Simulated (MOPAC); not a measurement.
Run report: SiH2ClO3, frequency calculation (part 1 of 2)

The run: frequency calculation of SiH2ClO3, multiplicity 2. Method and program: PM6, unrestricted, COSMO solvent dmso (MOPAC 23.2.5).

The geometry was optimised with PM6.

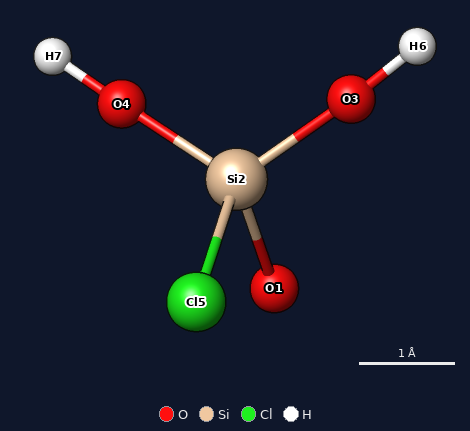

Fig. 1: The structure as given in the input (ball-and-stick view, seen at a tilt; atoms are numbered from 1 in the order of the input).

### Input (job.mop)
```
PM6 FORCE THERMO(300,900,200) LET UHF EPS=46.8 THREADS=1 AUX(PRECISION=6)
ClH2O3Si

O      0.000000 1     0.000000 1     0.000000 1
Si     1.688474 1     0.000000 1     0.000000 1
O      2.215457 1     1.429262 1     0.000000 1
O      2.225691 1    -0.863510 1     1.135292 1
Cl     1.861874 1    -0.872232 1    -1.754118 1
H      2.578440 1     2.278215 1     0.029896 1
H      2.578343 1    -1.376299 1     1.816200 1
```

Machine: 1 thread of AMD EPYC (Zen 3), 64 GiB of memory available, shared host.

Run as:
```bash
mopac job.mop
```

### Output
```
MOPAC v23.2.5
PM6 CALCULATION RESULTS

 *  PM6        - The PM6 Hamiltonian to be used
 *  UHF        - UNRESTRICTED HARTREE-FOCK CALCULATION
 *  EPS=46.8   - USE COSMO IMPLICIT SOLVATION MODEL
 *  LET        - OVERRIDE SOME SAFETY CHECKS
 *  FORCE      - FORCE CALCULATION SPECIFIED
 *  THREADS=1  - MULTI-THREADING NOT USED
 *  AUX        - OUTPUT AUXILIARY INFORMATION
 *  THERMO     - THERMODYNAMIC QUANTITIES TO BE CALCULATED
PM6 FORCE THERMO(300,900,200) LET UHF EPS=46.8 THREADS=1 AUX(PRECISION=6)
 ClH2O3Si

   ATOM   CHEMICAL          X               Y               Z
  NUMBER   SYMBOL      (ANGSTROMS)     (ANGSTROMS)     (ANGSTROMS)

     1       O          0.00000000  *   0.00000000  *   0.00000000  *
     2      Si          1.68847400  *   0.00000000  *   0.00000000  *
     3       O          2.21545700  *   1.42926200  *   0.00000000  *
     4       O          2.22569100  *  -0.86351000  *   1.13529200  *
     5      Cl          1.86187400  *  -0.87223200  *  -1.75411800  *
     6       H          2.57844000  *   2.27821500  *   0.02989600  *
     7       H          2.57834300  *  -1.37629900  *   1.81620000  *

          CARTESIAN COORDINATES

    NO.       ATOM           X           Y           Z

     1         O          0.0000      0.0000      0.0000
     2        Si          1.6885      0.0000      0.0000
     3         O          2.2155      1.4293      0.0000
     4         O          2.2257     -0.8635      1.1353
     5        Cl          1.8619     -0.8722     -1.7541
     6         H          2.5784      2.2782      0.0299
     7         H          2.5783     -1.3763      1.8162

           Empirical Formula: H2 O3 Si Cl  =     7 atoms

      MOLECULAR POINT GROUP   :   Cs

          UHF CALCULATION, NO. OF ALPHA ELECTRONS =   16
                           NO. OF BETA  ELECTRONS =   15

          HEAT OF FORMATION =    -208.474153 KCALS/MOLE

          CARTESIAN COORDINATE DERIVATIVES

   NUMBER  ATOM         X            Y            Z

     1       O      0.180494    -0.105535    -0.200507
     2      Si      0.193646    -0.441853    -0.667286
     3       O     -0.848063     0.121518     1.259674
     4       O     -0.381687     1.555073     1.428728
     5      Cl      0.011341     0.020932     0.047160
     6       H      0.573571    -0.164273    -0.874548
     7       H      0.270699    -0.985862    -0.993222

 DIPOLE           X         Y         Z       TOTAL
 POINT-CHG.     3.264     0.809     1.635     3.739
 HYBRID         0.287     0.247     0.511     0.636
 SUM            3.551     1.056     2.146     4.281

          GRADIENT NORM =   3.29290

                              **** WARNING ****

           GRADIENT IS VERY LARGE FOR A THERMO CALCULATION
           RESULTS ARE LIKELY TO BE INACCURATE IF THERE ARE
           ANY LOW-LYING VIBRATIONS (LESS THAN ABOUT 400CM-1)
           GRADIENT NORM SHOULD BE LESS THAN ABOUT 1.0 FOR THERMO
           TO GIVE ACCURATE RESULTS

          TIME FOR SCF CALCULATION =    0.28

          TIME FOR DERIVATIVES     =    0.01

          MOLECULAR WEIGHT =  113.55

          ROTATIONAL CONSTANTS IN CM(-1)

          A =    0.14286109   B =    0.08927963   C =    0.08768719

           PRINCIPAL MOMENTS OF INERTIA IN UNITS OF 10**(-40)*GRAM-CM**2

          A =      195.9438   B =      313.5402   C =      319.2342

          ORIENTATION OF MOLECULE IN FORCE CALCULATION

    NO.       ATOM         X         Y         Z

     1          O      -1.6705    0.1846    0.3713
     2         Si       0.0180    0.1846    0.3713
     3          O       0.5450    1.6139    0.3713
     4          O       0.5552   -0.6789    1.5066
     5         Cl       0.1914   -0.6876   -1.3828
     6          H       0.9080    2.4628    0.4012
     7          H       0.9079   -1.1917    2.1875

    FIRST DERIVATIVES WILL BE USED IN THE CALCULATION OF SECOND DERIVATIVES

          ESTIMATED TIME TO COMPLETE CALCULATION =       12.14 SECONDS

    FOR POINT-GROUP Cs   THERE ARE   2 UNIQUE SYMMETRY FUNCTIONS.

 STEP:   1 TIME =     0.05 SECS, INTEGRAL =      0.05 TIME LEFT: 172799.66
 STEP:   2 TIME =     0.26 SECS, INTEGRAL =      0.31 TIME LEFT: 172799.40
 STEP:   3 TIME =     0.14 SECS, INTEGRAL =      0.45 TIME LEFT: 172799.26
 STEP:   4 TIME =     0.04 SECS, INTEGRAL =      0.48 TIME LEFT: 172799.23
 STEP:   5 TIME =     0.41 SECS, INTEGRAL =      0.89 TIME LEFT: 172798.82
 STEP:   6 TIME =     0.30 SECS, INTEGRAL =      1.19 TIME LEFT: 172798.52
 STEP:   7 TIME =     0.34 SECS, INTEGRAL =      1.54 TIME LEFT: 172798.18
 STEP:   8 TIME =     0.35 SECS, INTEGRAL =      1.88 TIME LEFT: 172797.83
 STEP:   9 TIME =     0.21 SECS, INTEGRAL =      2.10 TIME LEFT: 172797.61
 STEP:  10                       INTEGRAL =      2.10 TIME LEFT: 172797.61
 STEP:  11                       INTEGRAL =      2.10 TIME LEFT: 172797.61
 STEP:  12                       INTEGRAL =      2.10 TIME LEFT: 172797.61
 STEP:  13 TIME =     0.11 SECS, INTEGRAL =      2.21 TIME LEFT: 172797.50
 STEP:  14 TIME =     0.28 SECS, INTEGRAL =      2.49 TIME LEFT: 172797.22
 STEP:  15 TIME =     0.15 SECS, INTEGRAL =      2.64 TIME LEFT: 172797.07
 STEP:  16 TIME =     0.02 SECS, INTEGRAL =      2.66 TIME LEFT: 172797.05
 STEP:  17 TIME =     0.05 SECS, INTEGRAL =      2.71 TIME LEFT: 172797.00
 STEP:  18 TIME =     0.02 SECS, INTEGRAL =      2.73 TIME LEFT: 172796.98
 STEP:  19                       INTEGRAL =      2.73 TIME LEFT: 172796.98
 STEP:  20                       INTEGRAL =      2.73 TIME LEFT: 172796.98
 STEP:  21                       INTEGRAL =      2.73 TIME LEFT: 172796.98

(To convert to Hartree/Bohr^2, multiply by (10^(-21) x N x a0^2)/(4.184 x 627.51) =  0.0642)

           FORCE MATRIX IN MILLIDYNES/ANGSTROM

                  O  1      Si  2       O  3       O  4      Cl  5       H  6
 ------------------------------------------------------------------------------
     O    1   3.454027
    Si    2   3.335659   8.416957
     O    3   0.307090   2.183480   4.960050
     O    4   0.299518   2.266307   0.787247   4.960050
    Cl    5   0.311500   2.445252   0.466189   0.442359   3.050275
     H    6   0.057935   0.942414   2.113269   0.112589   0.057147   2.957682
     H    7   0.058605   0.908429   0.132205   2.111796   0.099852   0.023654

                  H  7
 ------------------
     H    7   2.957682

          HEAT OF FORMATION =    -208.474153 KCALS/MOLE

          ZERO POINT ENERGY      14.926 KCAL/MOL

           NORMAL COORDINATE ANALYSIS (Total motion = 1 Angstrom)

   Root No.       1         2         3         4         5         6         7         8

                 1 A"      1 A'      2 A'      2 A"      3 A'      3 A"      4 A'      5 A'

                  82.8     135.5     254.4     274.5     289.2     447.8     498.4     531.2

           1   -0.0057   -0.1168    0.0877   -0.0067   -0.0631   -0.0005    0.0018    0.0551
           2    0.1424    0.1674    0.0230    0.1374   -0.0029    0.0067   -0.0021    0.0007
           3   -0.0680    0.3410    0.0416   -0.0706    0.0012   -0.0029   -0.0042    0.0030
           4   -0.0012   -0.0491    0.0807    0.0033   -0.0487    0.0011    0.0078    0.0174
           5    0.0379   -0.0342   -0.0157   -0.0922   -0.0194   -0.0228    0.0050   -0.0558
           6   -0.0192   -0.0661   -0.0371    0.0467   -0.0335    0.0114    0.0093   -0.1129
           7   -0.1092   -0.0645   -0.0768   -0.0950    0.0667   -0.0201   -0.0195   -0.0122
           8    0.0507   -0.0319    0.0374   -0.0871   -0.0616    0.0273    0.0075   -0.0800
           9    0.1366   -0.0727    0.0702   -0.0666    0.1114   -0.0321   -0.0412   -0.0026
          10    0.1126   -0.0668   -0.0721    0.0976    0.0600    0.0172   -0.0175   -0.0131
          11   -0.0711   -0.0371    0.0295    0.0064    0.1306    0.0430   -0.0388    0.0475
          12   -0.1280   -0.0622    0.0754    0.1056    0.0158   -0.0028   -0.0182   -0.0660
          13    0.0019    0.1520   -0.0265   -0.0007    0.0036    0.0001   -0.0014   -0.0143
          14   -0.0859   -0.0157   -0.0328    0.0470   -0.0189   -0.0038    0.0032    0.0559
          15    0.0425   -0.0369   -0.0649   -0.0224   -0.0396    0.0016    0.0064    0.1126
          16   -0.1137   -0.0174   -0.1755   -0.1602    0.1157    0.1939    0.2064   -0.2262
          17    0.0637   -0.0493    0.0730   -0.0504   -0.0877   -0.0861   -0.0933    0.0024
          18    0.1033   -0.0652    0.1752   -0.1117    0.2280    0.3798    0.3784    0.1368
          19    0.1165   -0.0224   -0.1683    0.1588    0.1044   -0.1733    0.1862   -0.2288
          20   -0.0363   -0.0096    0.0885    0.0672    0.2432   -0.3684    0.3723    0.0927
          21   -0.1192   -0.0676    0.1704    0.0999    0.0628   -0.1528    0.1458    0.0919

   Root No.       9        10        11        12        13        14        15

                 4 A"      6 A'      7 A'      5 A"      8 A'      6 A"      9 A'

                 544.2     573.8     695.2     756.2     803.1    2268.9    2285.5

           1    0.0001    0.0102    0.1610    0.0010   -0.2693    0.0000    0.0009
           2   -0.0050   -0.0010    0.0073   -0.0204   -0.0215   -0.0004    0.0006
           3    0.0021   -0.0025    0.0134    0.0093   -0.0222    0.0003   -0.0002
           4    0.0002    0.0134   -0.0333   -0.0067    0.2331    0.0004   -0.0034
           5   -0.0070   -0.0176    0.0452    0.1487    0.0393   -0.0071   -0.0020
           6    0.0038   -0.0363    0.0938   -0.0741    0.0583    0.0036   -0.0035
           7   -0.0310   -0.0340   -0.0649   -0.0525   -0.0473   -0.0082   -0.0081
           8    0.0120    0.0144   -0.1494   -0.1475   -0.1249   -0.0196   -0.0219
           9    0.0151    0.0284    0.0044   -0.0157    0.0074   -0.0015   -0.0002
          10    0.0304   -0.0337   -0.0668    0.0607   -0.0578    0.0098   -0.0105
          11   -0.0027    0.0117    0.0944   -0.0713    0.0771   -0.0101    0.0116
          12   -0.0195    0.0297   -0.1159    0.1254   -0.0931    0.0163   -0.0172
          13   -0.0000   -0.0041    0.0098    0.0008   -0.0139   -0.0001   -0.0000
          14    0.0051    0.0079   -0.0108    0.0003    0.0026   -0.0001    0.0002
          15   -0.0028    0.0160   -0.0223   -0.0001    0.0072    0.0000    0.0002
          16    0.3606    0.3434    0.0567    0.1248   -0.0287    0.1750    0.1754
          17   -0.1366   -0.1322   -0.1486   -0.1355   -0.0597    0.4394    0.4406
          18   -0.2395   -0.1982   -0.0917    0.1664   -0.0761    0.0164    0.0152
          19   -0.3583    0.3398    0.0633   -0.1103   -0.0327   -0.2052    0.2027
          20    0.0844   -0.0549    0.0264   -0.2221   -0.0274    0.2385   -0.2393
          21    0.2658   -0.2364   -0.1795    0.0125   -0.0915   -0.3562    0.3533

           MASS-WEIGHTED COORDINATE ANALYSIS (NORMAL COORDINATES)

   Root No.       1         2         3         4         5         6         7         8

                 1 A"      1 A'      2 A'      2 A"      3 A'      3 A"      4 A'      5 A'

                  82.8     135.5     254.4     274.5     289.2     447.8     498.4     531.2

           1   -0.0164   -0.2347    0.3319   -0.0217   -0.2458   -0.0029    0.0107    0.1848
           2    0.4124    0.3365    0.0872    0.4445   -0.0113    0.0393   -0.0120    0.0024
           3   -0.1968    0.6853    0.1575   -0.2285    0.0045   -0.0167   -0.0245    0.0100
           4   -0.0046   -0.1306    0.4046    0.0141   -0.2514    0.0084    0.0605    0.0774
           5    0.1453   -0.0910   -0.0787   -0.3954   -0.0999   -0.1763    0.0387   -0.2479
           6   -0.0738   -0.1759   -0.1860    0.2002   -0.1728    0.0882    0.0723   -0.5015
           7   -0.3162   -0.1296   -0.2907   -0.3073    0.2598   -0.1170   -0.1143   -0.0409
           8    0.1467   -0.0642    0.1415   -0.2817   -0.2400    0.1594    0.0437   -0.2682
           9    0.3956   -0.1462    0.2658   -0.2154    0.4338   -0.1874   -0.2410   -0.0088
          10    0.3259   -0.1343   -0.2728    0.3160    0.2339    0.1001   -0.1024   -0.0440
          11   -0.2059   -0.0746    0.1119    0.0207    0.5087    0.2509   -0.2268    0.1591
          12   -0.3706   -0.1251    0.2853    0.3417    0.0614   -0.0166   -0.1062   -0.2213
          13    0.0083    0.4546   -0.1494   -0.0036    0.0210    0.0007   -0.0126   -0.0715
          14   -0.3700   -0.0469   -0.1846    0.2263   -0.1097   -0.0329    0.0276    0.2788
          15    0.1830   -0.1103   -0.3658   -0.1078   -0.2298    0.0137    0.0557    0.5618
          16   -0.0826   -0.0088   -0.1667   -0.1301    0.1131    0.2837    0.3029   -0.1903
          17    0.0463   -0.0249    0.0693   -0.0409   -0.0857   -0.1260   -0.1369    0.0020
          18    0.0751   -0.0329    0.1665   -0.0908    0.2229    0.5559    0.5556    0.1150
          19    0.0847   -0.0113   -0.1599    0.1290    0.1021   -0.2536    0.2734   -0.1925
          20   -0.0264   -0.0048    0.0841    0.0546    0.2377   -0.5393    0.5466    0.0780
          21   -0.0866   -0.0341    0.1619    0.0811    0.0614   -0.2237    0.2140    0.0773

   Root No.       9        10        11        12        13        14        15

                 4 A"      6 A'      7 A'      5 A"      8 A'      6 A"      9 A'

                 544.2     573.8     695.2     756.2     803.1    2268.9    2285.5
```

The MOPAC run behind this (7 atoms in its input) took 3.6 s (wall time) on one thread of AMD EPYC 7R43 (Zen 3). The machine was shared, so the time is rough.
